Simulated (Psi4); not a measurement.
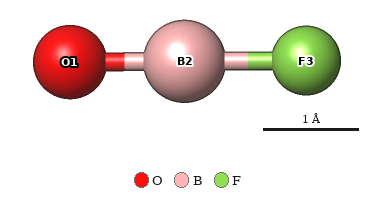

The structure as given in the input (ball-and-stick view, seen on its broad side; atoms are numbered from 1 in the order of the input).

BOF: excited-state calculation (part 1 of 2)

The run: excited-state calculation of BOF, SMILES O=BF. Method and program: EOM-CC2/def2-SVP, RHF (Psi4 1.11).

The geometry comes from this level: PBE0-D4/def2-TZVP.

Input file (job.py):
```python
import psi4

psi4.set_memory('1600 MB')
psi4.set_num_threads(1)
psi4.core.set_output_file('output.dat', False)

mol = psi4.geometry("""
O      0.983100    -0.565100     0.479900
B      0.020300    -0.011600     0.009900
F     -1.003400     0.576800    -0.489800
symmetry c1
no_reorient
no_com
""")

psi4.set_options({
    'reference': 'rhf',
    'scf_type': 'pk',
    'freeze_core': True,
    'roots_per_irrep': [2],
})

result = psi4.energy("eom-cc2/def2-SVP")
print(f'eom-cc2/def2-SVP energy: {result:.10f} Eh')
```

Launch command:
```bash
python job.py
```

What the program printed:
```
=> Loading Basis Set <=

    Name: DEF2-SVP
    Role: ORBITAL
    Keyword: BASIS

         ---------------------------------------------------------
                                   SCF
                              RHF Reference
                        1 Threads,   1525 MiB Core
         ---------------------------------------------------------

  ==> Geometry <==

    Molecular point group: c1
    Full point group: C1

    Geometry (in Angstrom), charge = 0, multiplicity = 1:

       Center              X                  Y                   Z               Mass
    ------------   -----------------  -----------------  -----------------  -----------------
         O            0.983100000000    -0.565100000000     0.479900000000    15.994914619570
         B            0.020300000000    -0.011600000000     0.009900000000    11.009305360000
         F           -1.003400000000     0.576800000000    -0.489800000000    18.998403162730

  Running in c1 symmetry.

  Rotational constants: A = 352427612.54613  B =      0.31066  C =      0.31066 [cm^-1]
  Rotational constants: A = 10565514023227.65234  B =   9313.37811  C =   9313.37811 [MHz]
  Nuclear repulsion =   51.438950129702292

  Charge       = 0
  Multiplicity = 1
  Electrons    = 22
  Nalpha       = 11
  Nbeta        = 11

  ==> Algorithm <==

  SCF Algorithm Type is PK.
  DIIS enabled.
  MOM disabled.
  Fractional occupation disabled.
  Guess Type is SAD.
  Energy threshold   = 1.00e-08
  Density threshold  = 1.00e-08
  Integral threshold = 1.00e-12

  ==> Primary Basis <==

  Basis Set: DEF2-SVP
    Blend: DEF2-SVP
    Number of shells: 18
    Number of basis functions: 42
    Number of Cartesian functions: 45
    Spherical Harmonics?: true
    Max angular momentum: 2

  ==> Integral Setup <==

  Using in-core PK algorithm.
   Calculation information:
      Number of atoms:                   3
      Number of AO shells:              18
      Number of primitives:             36
      Number of atomic orbitals:        45
      Number of basis functions:        42

      Integral cutoff                 1.00e-12
      Number of threads:                 1

  Performing in-core PK
  Using 816312 doubles for integral storage.
  We computed 14390 shell quartets total.
  Whereas there are 14706 unique shell quartets.

  ==> DiskJK: Disk-Based J/K Matrices <==

    J tasked:                  Yes
    K tasked:                  Yes
    wK tasked:                  No
    Memory [MiB]:             1144
    Schwarz Cutoff:          1E-12

  Minimum eigenvalue in the overlap matrix is 1.4642619123E-02.
  Reciprocal condition number of the overlap matrix is 4.3037894926E-03.
    Using symmetric orthogonalization.

  ==> Pre-Iterations <==

  SCF Guess: Superposition of Atomic Densities via on-the-fly atomic UHF (no occupation information).

   -------------------------
    Irrep   Nso     Nmo
   -------------------------
     A         42      42
   -------------------------
    Total      42      42
   -------------------------

  ==> Iterations <==

                        Total Energy        Delta E     RMS |[F,P]|

   @RHF iter SAD:  -197.88836013501009   -1.97888e+02   0.00000e+00
   @RHF iter   1:  -198.79030811282698   -9.01948e-01   1.34675e-02 DIIS/ADIIS
   @RHF iter   2:  -198.83549056545991   -4.51825e-02   1.12691e-02 DIIS/ADIIS
   @RHF iter   3:  -198.91746671567296   -8.19762e-02   6.72802e-04 DIIS/ADIIS
   @RHF iter   4:  -198.91782385476918   -3.57139e-04   3.12390e-04 DIIS/ADIIS
   @RHF iter   5:  -198.91789211885873   -6.82641e-05   5.24008e-05 DIIS
   @RHF iter   6:  -198.91789714496232   -5.02610e-06   1.11989e-05 DIIS
   @RHF iter   7:  -198.91789742487288   -2.79911e-07   2.14952e-06 DIIS
   @RHF iter   8:  -198.91789743359328   -8.72041e-09   3.95438e-07 DIIS
   @RHF iter   9:  -198.91789743398502   -3.91736e-10   1.00871e-07 DIIS
   @RHF iter  10:  -198.91789743400929   -2.42721e-11   2.10348e-08 DIIS
   @RHF iter  11:  -198.91789743401029   -9.94760e-13   3.96585e-09 DIIS
  Energy and wave function converged.

  ==> Post-Iterations <==

    Orbital Energies [Eh]
    ---------------------

    Doubly Occupied:

       1A    -26.380761     2A    -20.556376     3A     -7.727322
       4A     -1.679094     5A     -1.316639     6A     -0.850148
       7A     -0.764446     8A     -0.764446     9A     -0.629873
      10A     -0.521901    11A     -0.521901

    Virtual:

      12A      0.120610    13A      0.193475    14A      0.193475
      15A      0.319719    16A      0.445654    17A      0.445654
      18A      0.545140    19A      1.085252    20A      1.193036
      21A      1.193036    22A      1.195370    23A      1.258667
      24A      1.258667    25A      1.422274    26A      1.435262
      27A      1.435262    28A      1.519394    29A      1.570896
      30A      1.570896    31A      1.840928    32A      2.698200
      33A      3.032067    34A      3.032067    35A      3.295105
      36A      3.295105    37A      3.385985    38A      3.385985
      39A      3.958997    40A      3.964972    41A      3.964972
      42A      4.396779

    Final Occupation by Irrep:
              A
    DOCC [    11 ]
    NA   [    11 ]
    NB   [    11 ]

  @RHF Final Energy:  -198.91789743401029

   => Energetics <=

    Nuclear Repulsion Energy =             51.4389501297022917
    One-Electron Energy =                -377.2878809695349105
    Two-Electron Energy =                 126.9310334058223475
    Total Energy =                       -198.9178974340102855

Computation Completed

Properties will be evaluated at   0.000000,   0.000000,   0.000000 [a0]

Properties computed using the SCF density matrix

 Multipole Moments:

 ------------------------------------------------------------------------------------
     Multipole            Electronic (a.u.)      Nuclear  (a.u.)        Total (a.u.)
 ------------------------------------------------------------------------------------

 L = 1.  Multiply by 2.5417464519 to convert [e a0] to [Debye]
 Dipole X            :          1.2974654           -2.0112355           -0.7137701
 Dipole Y            :         -0.7468688            1.1572683            0.4103994
 Dipole Z            :          0.6332625           -0.9817127           -0.3484502
 Magnitude           :                                                    0.8940431

 ------------------------------------------------------------------------------------

	total time  =          0 seconds =       0.00 minutes
 MINTS: Wrapper to libmints.

   Calculation information:
      Number of threads:                 1
      Number of atoms:                   3
      Number of AO shells:              18
      Number of SO shells:              18
      Number of primitives:             36
      Number of atomic orbitals:        45
      Number of basis functions:        42

      Number of irreps:                  1
      Integral cutoff                 1.00e-12
      Number of functions per irrep: [  42 ]

 OEINTS: Overlap, kinetic, potential, dipole, and quadrupole integrals
         stored in file 35.

      Computing two-electron integrals...done
      Computed 387211 non-zero two-electron integrals.
        Stored in file 33.

	Wfn Parameters:
	--------------------
	Wavefunction         = CC2
	Number of irreps     = 1
	Number of MOs        = 42
	Number of active MOs = 39
	AO-Basis             = NONE
	Semicanonical        = false
	Reference            = RHF
	Print Level          = 1

	IRREP	# MOs	# FZDC	# DOCC	# SOCC	# VIRT	# FZVR
	-----	-----	------	------	------	------	------
	 A	   42	    3	    8	    0	    31	    0
	Transforming integrals...
	IWL integrals will be deleted.
	(OO|OO)...
	Presorting SO-basis two-electron integrals.
	Sorting File: SO Ints (nn|nn) nbuckets = 1
	Constructing frozen core operators
	Starting first half-transformation.
	Sorting half-transformed integrals.
	First half integral transformation complete.
	Starting second half-transformation.
	Two-electron integral transformation complete.
	(OO|OV)...
	Starting second half-transformation.
	Two-electron integral transformation complete.
	(OO|VV)...
	Starting second half-transformation.
	Two-electron integral transformation complete.
	(OV|OO)...
	Starting first half-transformation.
	Sorting half-transformed integrals.
	First half integral transformation complete.
	Starting second half-transformation.
	Two-electron integral transformation complete.
	(OV|OV)...
	Starting second half-transformation.
	Two-electron integral transformation complete.
	(OV|VV)...
	Starting second half-transformation.
	Two-electron integral transformation complete.
	(VV|OO)...
	Starting first half-transformation.
	Sorting half-transformed integrals.
	First half integral transformation complete.
	Starting second half-transformation.
	Two-electron integral transformation complete.
	(VV|OV)...
	Starting second half-transformation.
	Two-electron integral transformation complete.
	(VV|VV)...
	Starting second half-transformation.
	Two-electron integral transformation complete.
	Frozen core energy     =   -182.44529936726141

	Size of irrep 0 of <ab|cd> integrals:      0.924 (MW) /      7.388 (MB)
	Total:                                     0.924 (MW) /      7.388 (MB)

	Size of irrep 0 of <ia|bc> integrals:      0.238 (MW) /      1.907 (MB)
	Total:                                     0.238 (MW) /      1.907 (MB)

	Size of irrep 0 of tijab amplitudes:       0.062 (MW) /      0.492 (MB)
	Total:                                     0.062 (MW) /      0.492 (MB)

	Nuclear Rep. energy          =     51.43895012970229
	SCF energy                   =   -198.91789743401029
	One-electron energy          =   -121.72619979368334
	Two-electron energy          =     53.81465159723271
	Reference energy             =   -198.91789743400975

	total time  =          1 seconds =       0.02 minutes
            **************************
            *                        *
            *        CCENERGY        *
            *                        *
            **************************

    Nuclear Rep. energy (wfn)     =   51.438950129702292
    SCF energy          (wfn)     = -198.917897434010285
    Reference energy    (file100) = -198.917897434009745

    Input parameters:
    -----------------
    Wave function   =     CC2
    Reference wfn   =     RHF
    Brueckner       =     No
    Memory (Mbytes) =     1600.0
    Maxiter         =     50
    R_Convergence   =     1.0e-07
    E_Convergence   =     1.0e-06
    Restart         =     Yes
    DIIS            =     Yes
    AO Basis        =     NONE
    ABCD            =     NEW
    Cache Level     =     2
    Cache Type      =     LOW
    Print Level     =     1
    Num. of threads =     1
    # Amps to Print =     10
    Print MP2 Amps? =     No
    Analyze T2 Amps =     No
    Print Pair Ener =     No
    Local CC        =     No
    SCS-MP2         =     False
    SCSN-MP2        =     False
    SCS-CCSD        =     False
```

The Psi4 run behind this (3 atoms in its input) needed 2.7 s on one thread of Intel Xeon 6975P-C (Granite Rapids). The host was shared, so the time is rough.
